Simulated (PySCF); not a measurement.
# GaH (charge −1, doublet): what the fields show

```xyz
2

Ga    0.0000    0.0000   -0.0249
H     0.0000    0.0000    1.7011
```

Method: PySCF, PBE0/def2-TZVPPD, non-relativistic Hamiltonian with scalar-relativistic core potentials where named, at a bond length of 1.726 Å.

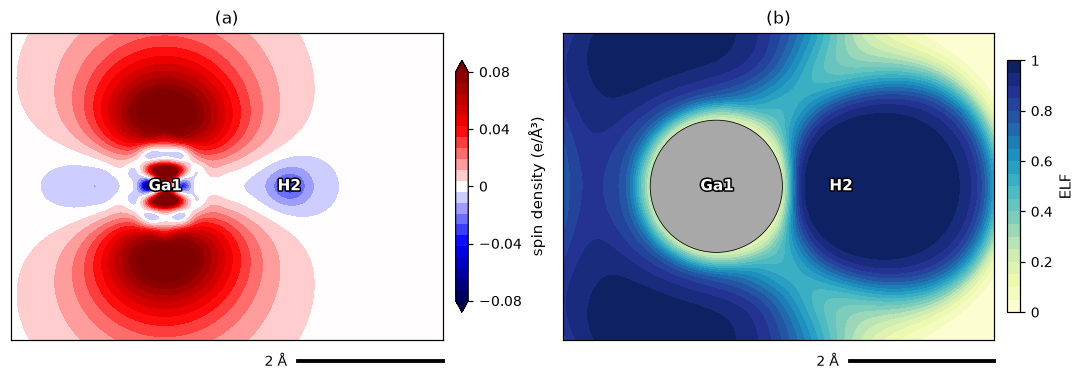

Figure 1. (a) spin density; (b) ELF on a plane that holds the molecular axis. Grey discs cover the atomic cores in the ELF map.

### Interpret the plot.

- Atoms in the plane: Ga and H.
- Ga–H (1.73 Å): the ELF climbs to about 1 towards the hydrogen.
- The unpaired spin (1 electron) lies mostly on Ga1 (about 1.0), in electrons by Hirshfeld's partition.

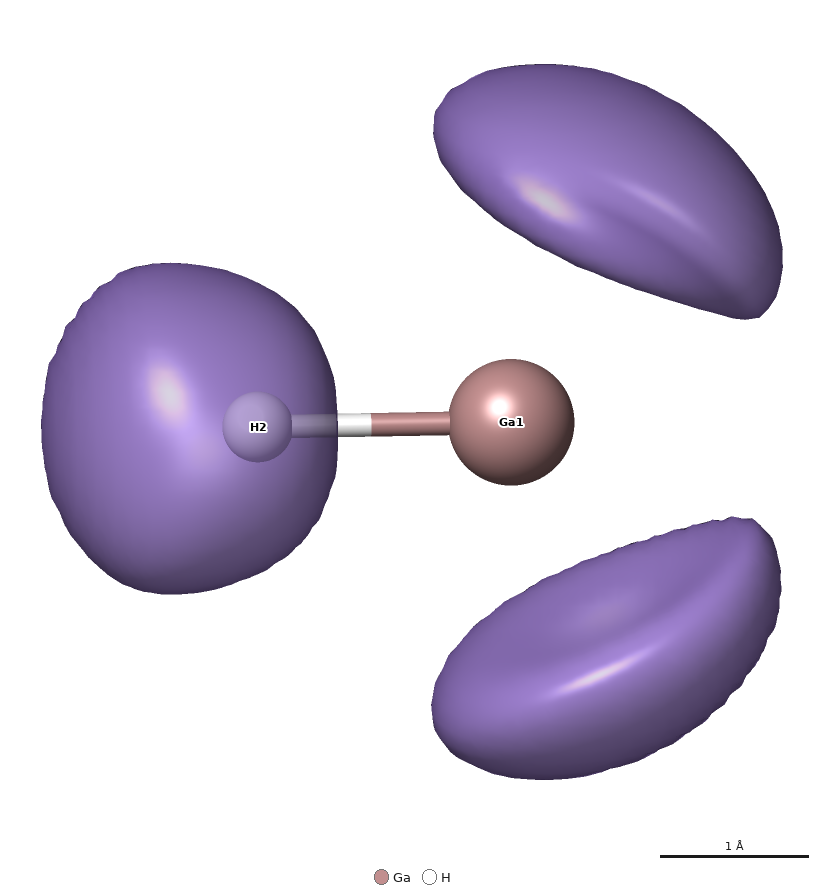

Figure 2. Isosurface of the electron localisation function at 0.9 (purple), seen from one side. Only the valence region is drawn (cores and ρ < 0.01 e/Å³ removed).

### Describe the localisation domains.

At this value the surface marks out one region around a hydrogen nucleus and two lobes on Ga, pointing away from the bonds (non-bonding electrons).
